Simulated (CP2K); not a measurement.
# InHBrO (SMILES [OH][In][Br]): PM3

What is the energy difference between two shapes of InHBrO at PM3? 

The calculation is run with CP2K 2026.2.

## 1. Starting point

InHBrO: 4 atoms, total charge 0, spin state doublet. SMILES: `[OH][In][Br]`. Geometry: a GFN2-xTB relaxation, a rough one for these elements and not checked as a minimum.

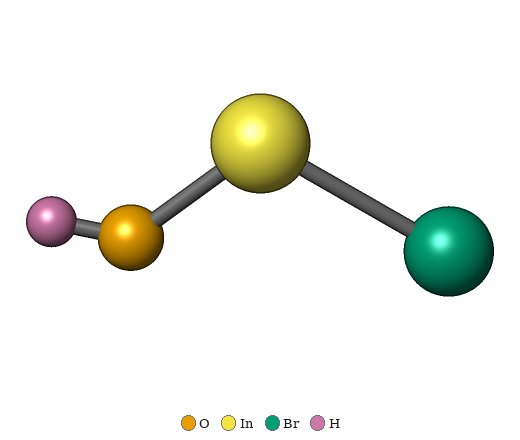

The structure, seen from a chosen angle (oxygen amber, indium yellow, bromine teal, hydrogen pink).

## 2. Energy and gradient at PM3

File job.py:

```python
import numpy as np
from ase import Atoms
from ase.calculators.cp2k import CP2K

atoms = Atoms(['O', 'In', 'Br', 'H'],
              positions=[(-0.957150, -0.586230, 0.210960),
                         (0.195580, 1.011100, -0.172800),
                         (2.661970, 0.184530, -0.395660),
                         (-1.900400, -0.609400, 0.357510)])
atoms.set_cell([20.6, 17.6, 16.8])
atoms.center()
cp2k_input = """
&FORCE_EVAL
   METHOD QUICKSTEP
   &DFT
      MULTIPLICITY 2
      UKS T
      &QS
         METHOD PM3
         EPS_DEFAULT 1.0E-10
         &SE
            &COULOMB
               CUTOFF [angstrom] 50
               RC_RANGE [angstrom] 0
            &END COULOMB
            &EXCHANGE
               CUTOFF [angstrom] 50
               RC_RANGE [angstrom] 0
            &END EXCHANGE
         &END SE
      &END QS
      &POISSON
         PERIODIC NONE
         POISSON_SOLVER ANALYTIC
      &END POISSON
      &SCF
         SCF_GUESS ATOMIC
         EPS_SCF 1.0E-06
         MAX_SCF 50
         &OT
            MINIMIZER CG
            PRECONDITIONER FULL_ALL
         &END OT
         &OUTER_SCF
            EPS_SCF 1.0E-06
            MAX_SCF 8
         &END OUTER_SCF
      &END SCF
      &PRINT
         &MOMENTS
            PERIODIC F
            REFERENCE COM
            MAX_MOMENT 1
         &END MOMENTS
         &MO_CUBES
            NLUMO 5
            NHOMO -1
            WRITE_CUBE F
         &END MO_CUBES
         &HIRSHFELD OFF
         &END HIRSHFELD
      &END PRINT
   &END DFT
   &SUBSYS
   &END SUBSYS
&END FORCE_EVAL
"""
calculator = CP2K(command="cp2k.psmp -s", label="molecule", inp=cp2k_input, basis_set=None, basis_set_file=None, potential_file=None, pseudo_potential=None, xc=None, cutoff=None, max_scf=None, charge=None, uks=False,
            force_eval_method=None, print_level="LOW", poisson_solver=None, stress_tensor=False)
atoms.calc = calculator
e = atoms.get_potential_energy()
f = atoms.get_forces()
print(f"energy = {e:.6f} eV")
print("forces (eV/angstrom):")
for s, v in zip(atoms.get_chemical_symbols(), f):
    print(f"{s:2s} {v[0]:10.5f} {v[1]:10.5f} {v[2]:10.5f}")
```

Run with:

```console
$ OMP_NUM_THREADS=1 python job.py
```

Standard output:

```text
energy = -716.922876 eV
forces (eV/angstrom):
O    -0.78200   -0.55462    0.19699
In    0.97390   -0.03977   -0.12554
Br   -0.84810    0.32730    0.06887
H     0.65621    0.26709   -0.14032
```

molecule.out:

```text
CP2K| version string:                                       CP2K version 2026.2
 CP2K| Input file name                                              molecule.inp

[... 22 lines left out ...]
 *** WARNING in qs_kind_types.F:2264 :: Information provided in the input ***
[... 85 lines left out ...]
  *** SCF run converged in    44 steps ***
[... 11 lines left out ...]
  outer SCF iter =    1 RMS gradient =   0.78E-06 energy =        -26.3464320580
[... 3 lines left out ...]
 SE_DIPOLE| Moment [a.u.]           1.82787592      -0.49064966      -0.19004891
[... 3 lines left out ...]
 *** WARNING in qs_scf_post_se.F:140 :: Printing of MO cube files not ***
[... 28 lines left out ...]
 -------------------------------------------------------------------------------
```

Wall time 2.5 s (1 thread of Arm Neoverse N1, shared host); peak memory 0.14 GiB.

## 3. The distorted shape, same level

File job.py:

```python
import numpy as np
from ase import Atoms
from ase.calculators.cp2k import CP2K

atoms = Atoms(['O', 'In', 'Br', 'H'],
              positions=[(-0.973012, -0.624253, 0.187974),
                         (0.196121, 1.010496, -0.193411),
                         (2.671617, 0.172579, -0.411510),
                         (-1.885798, -0.621125, 0.357308)])
atoms.set_cell([20.6, 17.6, 16.8])
atoms.center()
inp = """
&FORCE_EVAL
    METHOD QS
    &DFT
        MULTIPLICITY 2
        LSD T
        &QS
            METHOD PM3
            EPS_DEFAULT 1.0E-10
            &SE
                &COULOMB
                    CUTOFF [angstrom] 50
                    RC_RANGE [angstrom] 0
                &END COULOMB
                &EXCHANGE
                    CUTOFF [angstrom] 50
                    RC_RANGE [angstrom] 0
                &END EXCHANGE
            &END SE
        &END QS
        &POISSON
            PERIODIC NONE
            POISSON_SOLVER ANALYTIC
        &END POISSON
        &SCF
            SCF_GUESS ATOMIC
            EPS_SCF 1.0E-06
            MAX_SCF 50
            &OT
                MINIMIZER CG
                PRECONDITIONER FULL_ALL
            &END OT
            &OUTER_SCF
                EPS_SCF 1.0E-06
                MAX_SCF 8
            &END OUTER_SCF
        &END SCF
        &PRINT
            &MOMENTS
                PERIODIC F
                REFERENCE COM
                MAX_MOMENT 1
            &END MOMENTS
            &MO_CUBES
                NLUMO 5
                NHOMO -1
                WRITE_CUBE F
            &END MO_CUBES
            &HIRSHFELD OFF
            &END HIRSHFELD
        &END PRINT
    &END DFT
    &SUBSYS
    &END SUBSYS
&END FORCE_EVAL
"""
calc = CP2K(command="cp2k.psmp -s", label="gas", inp=inp, basis_set=None, basis_set_file=None, potential_file=None, pseudo_potential=None, xc=None, cutoff=None, max_scf=None, charge=None, uks=False,
            force_eval_method=None, print_level="LOW", poisson_solver=None, stress_tensor=False)
atoms.calc = calc
e = atoms.get_potential_energy()
f = atoms.get_forces()
print(f"energy = {e:.6f} eV")
print("forces (eV/angstrom):")
for s, v in zip(atoms.get_chemical_symbols(), f):
    print(f"{s:2s} {v[0]:10.5f} {v[1]:10.5f} {v[2]:10.5f}")
```

Run with:

```console
$ OMP_NUM_THREADS=1 python job.py
```

Standard output:

```text
energy = -716.915010 eV
forces (eV/angstrom):
O     0.99124    0.02207   -0.16883
In    0.67561   -0.60668    0.00147
Br   -0.90369    0.35654    0.06712
H    -0.76316    0.22807    0.10024
```

gas.out:

```text
CP2K| version string:                                       CP2K version 2026.2
 CP2K| Input file name                                                   gas.inp

[... 22 lines left out ...]
 *** WARNING in qs_kind_types.F:2264 :: Information provided in the input ***
[... 85 lines left out ...]
  *** SCF run converged in    49 steps ***
[... 11 lines left out ...]
  outer SCF iter =    1 RMS gradient =   0.86E-06 energy =        -26.3461430046
[... 3 lines left out ...]
 SE_DIPOLE| Moment [a.u.]           1.86602454      -0.51739899      -0.20683748
[... 3 lines left out ...]
 *** WARNING in qs_scf_post_se.F:140 :: Printing of MO cube files not ***
[... 28 lines left out ...]
 -------------------------------------------------------------------------------
```

It took 2.7 s on 1 thread of Arm Neoverse N1, shared host; peak memory 0.14 GiB.

## 4. What came out

At PM3:

| quantity | value |
| --- | --- |
| first shape: total energy | -26.34643 Eh |
| first shape: dipole moment | 4.83 D |
| first shape: heat of formation | -34.0 kcal/mol |
| distorted shape: total energy | -26.34614 Eh |
| distorted shape: dipole moment | 4.95 D |
| distorted shape: heat of formation | -33.8 kcal/mol |
| energy change with the atoms displaced | 0.008 eV |

With the atoms displaced the energy rises by 0.01 eV (0.2 kcal/mol). The first shape isn't relaxed at this level, so the change isn't measured from a minimum.
